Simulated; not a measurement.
# Run report: BaMn₂Sb₂, geometry relaxation

The run: geometry relaxation of BaMn₂Sb₂ (I4/mmm, 5 atoms in the cell). Method and program: DFT LDA, scalar-relativistic, plane waves, PAW.

The run did not end well. Figures and captions count atoms from 1; the log counts them from 0 in places.

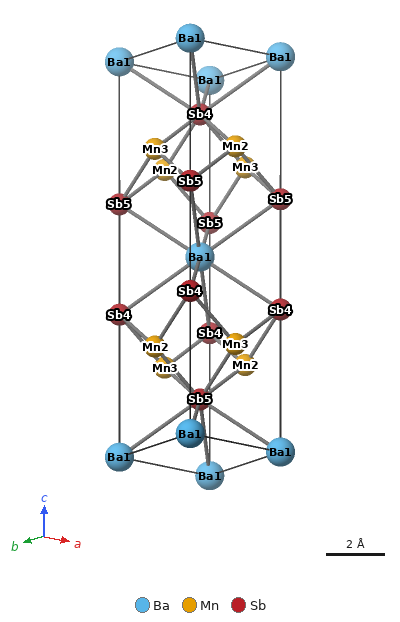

*The input geometry (ball-and-stick view of the cell 2 times as large as that of the calculation, set on its symmetry axes, seen at an oblique angle; atoms are numbered from 1 in the order of the input).*

**Input file**
```yaml
crystal:
  lattice:
    - [-1.9899211168, 1.9899211168, 7.1042264394]
    - [1.9899211168, -1.9899211168, 7.1042264394]
    - [1.9899211168, 1.9899211168, -7.1042264394]
  atoms:
    - { symbol: Ba, position: [0.0, 0.0, 0.0] }
    - { symbol: Mn, position: [0.75, 0.25, 0.5], spin: 3.03 }
    - { symbol: Mn, position: [0.25, 0.75, 0.5], spin: -3.03 }
    - { symbol: Sb, position: [0.360555366, 0.360555366, 0.0] }
    - { symbol: Sb, position: [0.639444634, 0.639444634, 0.0] }
basis:
  ecutwfc: 420
  ecutrho_ratio: 4
kpoints:
  mp_grid: { grid: [14, 14, 14] }
hamiltonian:
  xc: lda
scf:
  occupations: { method: gaussian, width: 0.05 }
  lower_state_search: "off"
output:
  forces: true
  stress: true
  eigenvalues: true
  populations: true
magnetization:
  spin_polarized: true
relax:
  f_tol: 0.01
  max_steps: 40
  cell: { stress_tol: 0.1, fix: [volume] }
checkpoint:
  read: start.run
  write: ck
  compress: false
  write_wavefunctions: false
  write_every: 100000
```

Run on 2 threads of Intel Xeon @ 2.50GHz (Skylake/Cascade Lake), 256 GiB of memory available, shared host.

Command:
```bash
dft run input.yaml --threads 2 --pin off --max-ram 5120MiB --backend cpu --events-out ev --progress --plain --runs-dir out
```

**Output**
```
Warning: checkpoint.read: spin seed differs: saved 57592dba917e…, current 89c281fe1834…; the loaded state replaces the seed-built initial guess (but the starting_ns of a DFT+U solve that opens without the state's occupation matrices), so the run may converge into the producing seed's basin, or, where the symmetry group that follows from this deck's starting moments and starting_ns does not hold the saved magnetisation, lose that magnetisation at its first build. Where atoms have moved since the state was saved, this difference can also decide whether moments are moved with them. A self-consistent run of this deck without the state starts from its starting moments and, under a DFT+U term, its starting_ns
basis.fft_grid_basis auto: the FFT boxes are laid along the combinations [[1, 0, 1], [0, 1, 1], [0, 0, 1]] of the cell's own vectors, 3.980, 3.980 and 7.641 Å long. The dense box has 27×27×54 points. Along the cell's own vectors, as sized, it would have 54×54×54, 4.00 times as many. Of the 8 symmetry operations that the crystal satisfies within crystal.symmetry.tolerance (time reversal apart; of a slab, those that keep its plane) the dense box along the cell's own vectors carries 8, and the one as laid loses 6 of those. basis.fft_grid_basis: typed keeps the cell's own vectors: state it where this run's energies or levels are differenced outside the engine with another run's, or held beside a run that keeps those vectors.
Engine: dft, x86_64-unknown-linux-gnu
Pseudopotentials: kind: paw
Pseudopotential: Ba, paw, valence charge 10, recommended cutoff 420 eV (normal), Ba.paw
Pseudopotential: Mn, paw, valence charge 15, recommended cutoff 420 eV (normal), Mn.paw
Pseudopotential: Sb, paw, valence charge 15, recommended cutoff 420 eV (normal), Sb.paw
Functional definition: SPW92
  exchange = slater_x
  correlation = pw_c
Crystal: 5 atoms, lattice volume = 112.525 Å³
Basis set: ecut = 420 eV, 2203 PW (Γ), FFT grids on a1+a3, a2+a3, a3
Bands: 46, of which v1, the nominal top of the filled ones, is band 35 counted from 1 (34 counted from 0)
Symmetry: 8 space group operations
Space group: I-4m2 (ITA 119), of the structure as read, at distance tolerance 4.8e-5 Å
Magnetic group: BNS 139.538 (UNI 1198), of the structure as read, at distance tolerance 4.8e-5 Å
k-points: 244 of 2744 (time reversal used)
Non-local potential: Ba, projectors of the file, l = 0: 3, l = 1: 2, l = 2: 2, l = 3: 2
Non-local potential: Mn, projectors of the file, l = 0: 3, l = 1: 2, l = 2: 3, l = 3: 1
Non-local potential: Sb, projectors of the file, l = 0: 2, l = 1: 2, l = 2: 2, l = 3: 2
PAW form: soft (Blöchl's): semilocal exchange-correlation on the pseudo side does not see the compensation charge
PAW frozen core: Ba, regenerated for the run's functional, and the local potential with it (the file was generated under x = pbe(κ = 0.804, μ = 0.2195149727645171), c = pbe(β = 0.06672455060314922))
PAW frozen core: Mn, regenerated for the run's functional, and the local potential with it (the file was generated under x = pbe(κ = 0.804, μ = 0.2195149727645171), c = pbe(β = 0.06672455060314922))
PAW frozen core: Sb, regenerated for the run's functional, and the local potential with it (the file was generated under x = pbe(κ = 0.804, μ = 0.2195149727645171), c = pbe(β = 0.06672455060314922))
PAW one-centre angular grid: Ba, 194 points (default); XC on 64 Gauss nodes
PAW one-centre angular grid: Mn, 590 points (default); XC on 64 Gauss nodes
PAW one-centre angular grid: Sb, 590 points (default); XC on 64 Gauss nodes
Initial density: read from a saved state, or passed on in memory by an earlier SCF of this step, an earlier step, the calling program or the single point that the run made first
Starting moments: Σ|m| = 6.06 μB on 2 of 5 sites; this step starts from the density that it was given
Initial wavefunctions: pseudopotential atomic-orbital guess
Functional: x = slater, c = lda
iter 1 solved again at ethr=3.20e-6 eV; its pass at ethr=3.10e-3 eV (dr2=2.24e-3 eV) is discarded
SCF iter   1: F=—  HF=-26134.949856 eV  |F-HF|=—  |Δ(HF+E_count)|=         —  Δρ=3.88e-6 (↑3.88e-6 ↓3.81e-6)  dr2=8.28e-8  dr2_m=3.85e-10  M=0.000 μB ∫|m|=6.223 μB  β_m=0.30  ethr=3.20e-6  ⟨swp⟩=3.0  Hψ=168164  notcnv=0
eigensolver tolerance schedule: the retry pair's looser diagonalisation over-reported the residual by 27030.87 of it (diagonalisation noise at an unbounded share of the residual, at the tolerance the schedule requests for it); recorded, not acted on — ethr = c·dr2/N_el stays at c = 1.0e-1
preconditioner: auto → Kerker (q_TF=auto, 2.521 Å⁻¹)  [metal: Δε(μ)=0.003 eV  Ē_g=8.096 eV  σ=0.050 eV  W_gap=0.03  n_scr=32 (ndim 8)  ℏωp=19.8 eV  f_vac=0.000  D(μ)=2.65/eV (n_scr^D=20)]
spin=Collinear: Kerker preconditioning applied to the charge; magnetization (m = ρ↑ − ρ↓) channel mixes plain (no charge-response kernel on spin).
SCF iter   2: F=—  HF=-26134.949855 eV  |F-HF|=—  |Δ(HF+E_count)|=   1.08e-6  Δρ=5.20e-6 (↑4.85e-6 ↓5.20e-6)  dr2=1.29e-7  dr2_m=4.34e-10  M=-0.000 μB ∫|m|=6.223 μB  β_m=0.30  ethr=1.18e-10  ⟨swp⟩=10.1  Hψ=120841  notcnv=0
SCF iter   3: F=-26134.949855 eV  HF=-26134.949855 eV  |F-HF|=2.43e-9  |Δ(HF+E_count)|=   6.62e-9  Δρ=7.10e-7 (↑7.10e-7 ↓5.15e-7)  dr2=2.70e-9  dr2_m=3.81e-11  M=0.000 μB ∫|m|=6.223 μB  ethr=1.18e-10  ⟨swp⟩=2.0  Hψ=63854  notcnv=0
SCF 1 converged in 3 iterations: F = -26134.949855 eV  dr2 = 2.70e-9
  greatest PAW one-centre occupation: 1.003 electrons in one spin orbital (limit 2), on the Mn atom at site 2 (counted from 0), in its partial waves of l = 1
relax step   1: F+E_penalty+E_count = -26134.94985498 eV  Δ(F+E_penalty+E_count) = +0.000e0 eV  max|allowed force component| = 3.953e-1 eV/Å  Δτ_max = 0.0000 Å  P = +4.155 GPa  Ω = 112.525 Å³  fix = [volume]  reactions: volume +4.155 GPa  (3 SCF iters, dr2 threshold 1.00e-7 eV, accepted)
Basis set: ecut = 420 eV, 2227 PW (Γ), FFT grids on a1+a3, a2+a3, a3
Initial density: handed on by an earlier stage of this run
Initial wavefunctions: those handed on with the density
iter 1 solved again at ethr=4.91e-5 eV; its pass at ethr=3.10e-3 eV (dr2=3.44e-2 eV) is discarded
SCF iter   1: F=—  HF=-26135.012685 eV  |F-HF|=—  |Δ(HF+E_count)|=         —  Δρ=3.91e-3 (↑3.91e-3 ↓3.91e-3)  dr2=3.47e-2  dr2_m=1.07e-2  M=0.000 μB ∫|m|=6.366 μB  β_m=0.30  ethr=4.91e-5  ⟨swp⟩=3.0  Hψ=164095  notcnv=0
preconditioner: auto → Kerker (q_TF=auto, 2.521 Å⁻¹)  [metal: Δε(μ)=0.011 eV  Ē_g=8.078 eV  σ=0.050 eV  W_gap=0.12  n_scr=32 (ndim 8)  ℏωp=19.8 eV  f_vac=0.000  D(μ)=1.92/eV (n_scr^D=10)]
spin=Collinear: Kerker preconditioning applied to the charge; magnetization (m = ρ↑ − ρ↓) channel mixes plain (no charge-response kernel on spin).
SCF iter   2: F=—  HF=-26135.010013 eV  |F-HF|=—  |Δ(HF+E_count)|=   2.67e-3  Δρ=3.25e-3 (↑3.25e-3 ↓3.25e-3)  dr2=1.36e-2  dr2_m=8.81e-3  M=-0.000 μB ∫|m|=6.402 μB  β_m=0.65  ethr=4.91e-5  ⟨swp⟩=2.0  Hψ=26644  notcnv=0
SCF iter   3: F=—  HF=-26135.010276 eV  |F-HF|=—  |Δ(HF+E_count)|=   2.63e-4  Δρ=2.64e-3 (↑2.63e-3 ↓2.64e-3)  dr2=1.54e-2  dr2_m=4.00e-3  M=0.000 μB ∫|m|=6.454 μB  β_m=0.77  ethr=1.94e-5  ⟨swp⟩=2.1  Hψ=42780  notcnv=0
SCF iter   4: F=—  HF=-26135.010144 eV  |F-HF|=—  |Δ(HF+E_count)|=   1.32e-4  Δρ=1.13e-3 (↑1.13e-3 ↓1.10e-3)  dr2=6.82e-3  dr2_m=2.46e-4  M=-0.000 μB ∫|m|=6.545 μB  β_m=0.77  ethr=1.94e-5  ⟨swp⟩=2.6  Hψ=43481  notcnv=0  defer=6
SCF iter   5: F=—  HF=-26135.009587 eV  |F-HF|=—  |Δ(HF+E_count)|=   5.57e-4  Δρ=3.84e-4 (↑1.78e-4 ↓3.84e-4)  dr2=4.52e-4  dr2_m=2.39e-5  M=0.001 μB ∫|m|=6.548 μB  β_m=0.76  ethr=9.74e-6  ⟨swp⟩=1.8  Hψ=26859  notcnv=0  defer=6
SCF iter   6: F=—  HF=-26135.009712 eV  |F-HF|=—  |Δ(HF+E_count)|=   1.25e-4  Δρ=7.79e-4 (↑7.79e-4 ↓7.15e-4)  dr2=2.91e-3  dr2_m=7.21e-6  M=-0.002 μB ∫|m|=6.549 μB  β_m=0.76  ethr=6.46e-7  ⟨swp⟩=2.0  Hψ=39039  notcnv=0  defer=6
SCF iter   7: F=—  HF=-26135.009549 eV  |F-HF|=—  |Δ(HF+E_count)|=   1.63e-4  Δρ=7.22e-5 (↑7.22e-5 ↓6.86e-5)  dr2=2.61e-5  dr2_m=6.33e-8  M=-0.000 μB ∫|m|=6.549 μB  β_m=0.88  ethr=6.46e-7  ⟨swp⟩=2.0  Hψ=30336  notcnv=0  defer=6
SCF iter   8: F=—  HF=-26135.009547 eV  |F-HF|=—  |Δ(HF+E_count)|=   2.02e-6  Δρ=1.56e-5 (↑1.51e-5 ↓1.56e-5)  dr2=2.09e-6  dr2_m=8.65e-9  M=0.000 μB ∫|m|=6.550 μB  β_m=0.89  ethr=3.72e-8  ⟨swp⟩=1.9  Hψ=29481  notcnv=0  defer=6
SCF iter   9: F=—  HF=-26135.009547 eV  |F-HF|=—  |Δ(HF+E_count)|=   5.68e-8  Δρ=1.32e-5 (↑1.32e-5 ↓1.15e-5)  dr2=9.24e-7  dr2_m=7.13e-9  M=0.000 μB ∫|m|=6.549 μB  β_m=0.92  ethr=2.98e-9  ⟨swp⟩=2.0  Hψ=30523  notcnv=0  defer=6
iter 10 did not close the SCF: its close was put off until two iterations running show no level that it waits for move by more than its bar (scf_convergence_deferred on its scf_iter line)
SCF iter  10: F=-26135.009547 eV  HF=-26135.009547 eV  |F-HF|=4.36e-8  |Δ(HF+E_count)|=   7.29e-8  Δρ=3.03e-6 (↑2.25e-6 ↓3.03e-6)  dr2=4.99e-8  dr2_m=2.66e-10  M=0.000 μB ∫|m|=6.549 μB  β_m=0.90  ethr=7.14e-10  ⟨swp⟩=7.1  Hψ=103468  notcnv=0
iter 11 did not close the SCF: its close was put off until two iterations running show no level that it waits for move by more than its bar (scf_convergence_deferred on its scf_iter line)
SCF iter  11: F=-26135.009547 eV  HF=-26135.009547 eV  |F-HF|=2.21e-8  |Δ(HF+E_count)|=   4.18e-9  Δρ=2.05e-6 (↑1.84e-6 ↓2.05e-6)  dr2=2.38e-8  dr2_m=5.08e-11  M=-0.000 μB ∫|m|=6.549 μB  β_m=0.91  ethr=7.13e-11  ⟨swp⟩=2.0  Hψ=59838  notcnv=0
SCF iter  12: F=-26135.009547 eV  HF=-26135.009547 eV  |F-HF|=2.43e-9  |Δ(HF+E_count)|=   1.88e-9  Δρ=7.86e-7 (↑7.86e-7 ↓7.05e-7)  dr2=2.61e-9  dr2_m=6.22e-12  M=0.000 μB ∫|m|=6.549 μB  ethr=3.40e-11  ⟨swp⟩=2.0  Hψ=63534  notcnv=0
the search or the solves at the SCF's close seem to have found levels that the self-consistency loop had missed (the run counts 6). By its estimate they hold under 1e-12 electrons; where the run keeps them, the occupations were computed again with them
SCF 2 converged in 12 iterations: F = -26135.009547 eV  dr2 = 2.61e-9
  greatest PAW one-centre occupation: 1.003 electrons in one spin orbital (limit 2), on the Mn atom at site 1 (counted from 0), in its partial waves of l = 1
relax step   2: F+E_penalty+E_count = -26135.00954711 eV  Δ(F+E_penalty+E_count) = -5.969e-2 eV  max|allowed force component| = 1.266e-1 eV/Å  Δτ_max = 0.0541 Å  P = +3.541 GPa  Ω = 112.525 Å³  energy of the carried Pulay correction = +3.487e-17 eV  fix = [volume]  reactions: volume +3.541 GPa  (12 SCF iters, dr2 threshold 5.00e-7 eV, accepted)
```

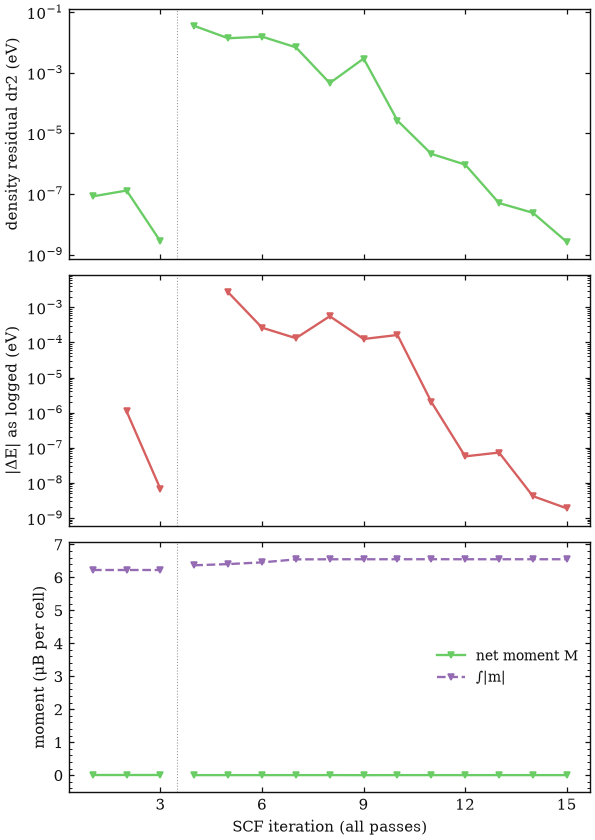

*Convergence of the self-consistent field: density residual dr2, size of the energy change and magnetic moment against the SCF iteration. The dotted lines part the SCF passes of the relaxation: geometry steps, rejected trials and re-solves on a re-selected basis.*

The passes take 3 and 12 iterations. The net moment stays at 0.0 μB per cell.

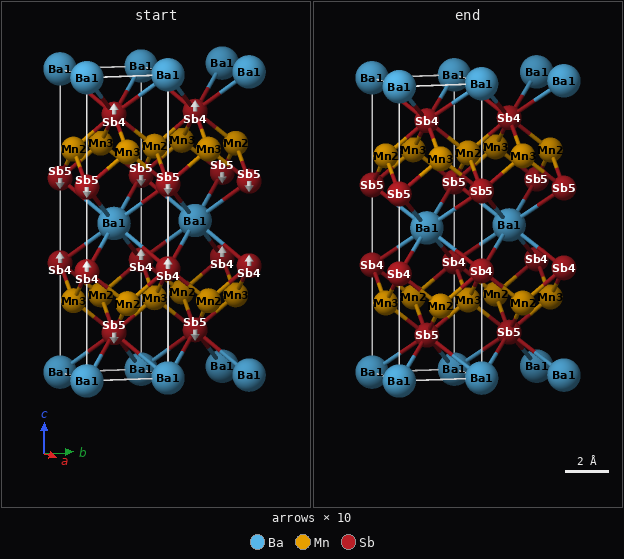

*Before (left) and after (right) the relaxation, at one scale (ball-and-stick view of the cell 2 times as large as that of the calculation, set on its symmetry axes, repeated 1 × 2 × 1, seen slightly off an axis). The white arrows give the displacements (without the part carried along by the change of the cell), magnified 10 times.*

The run was cut off at its time limit before the relaxation converged, so the last structure is only a point on the way. The largest moves relative to the cell, 0.053 Å, are those of Sb4 and Sb5. Ba and Mn stay in place. The drawn cell changes at constant volume: a = b 3.980 → 4.039 Å (+1.5 %), c 14.208 → 13.793 Å (−2.9 %). Distances before and after: Mn2–Sb4 2.535 → 2.563 Å, Ba1–Sb4 3.442 → 3.414 Å. The space group stays I4/mmm (No. 139). After 1 geometry step the energy has fallen by 11.9 meV per atom. Largest force component: 0.4 eV/Å at the start, 0.13 eV/Å at the end. The pressure goes from 4.16 to 3.54 GPa. (Atoms are counted from 1 in the order of the input.)

```
Basis set: ecut = 420 eV, 2179 PW (Γ), FFT grids on a1+a3, a2+a3, a3
```

**Trajectory as extended XYZ (Å, eV, eV/Å), 2 frames, from step=1 to step=2**
```
5
Lattice="-1.9899 1.9899 7.1042 1.9899 -1.9899 7.1042 1.9899 1.9899 -7.1042" Properties=species:S:1:pos:R:3:forces:R:3 step=1 energy=-26134.94985 pressure_GPa=4.16
Ba    0.0000    0.0000    0.0000    0.0000   0.0000   0.0000
Mn    0.0000    1.9899    3.5521    0.0000   0.0000   0.0000
Mn    1.9899    0.0000    3.5521    0.0000   0.0000   0.0000
Sb    0.0000    0.0000    5.1229    0.0000   0.0000   0.3953
Sb    0.0000    0.0000    9.0855    0.0000   0.0000  -0.3953
5
Lattice="-2.0196 2.0196 6.8967 2.0196 -2.0196 6.8967 2.0196 2.0196 -6.8967" Properties=species:S:1:pos:R:3:forces:R:3 step=2 energy=-26135.00955 pressure_GPa=3.54
Ba    0.0000    0.0000    0.0000    0.0000   0.0000   0.0000
Mn    0.0000    2.0196    3.4484    0.0000   0.0000   0.0000
Mn    2.0196    0.0000    3.4484    0.0000   0.0000   0.0000
Sb    0.0000    0.0000    5.0258    0.0000   0.0000  -0.1266
Sb    0.0000    0.0000    8.7676    0.0000   0.0000   0.1266
```

**What the run reported**

```csv
quantity,value
outcome,stopped at the time limit
space group (tolerance 0.01 Å),I4/mmm (139)
final cell,"a = 7.465 Å, b = 7.465 Å, c = 7.465 Å, α = 148.61°, β = 148.61°, γ = 44.99°"
wall time,9 min (CPU time 17 min)
peak memory,1.8 GiB
```

The run was cut off by its time limit, so the output is incomplete.
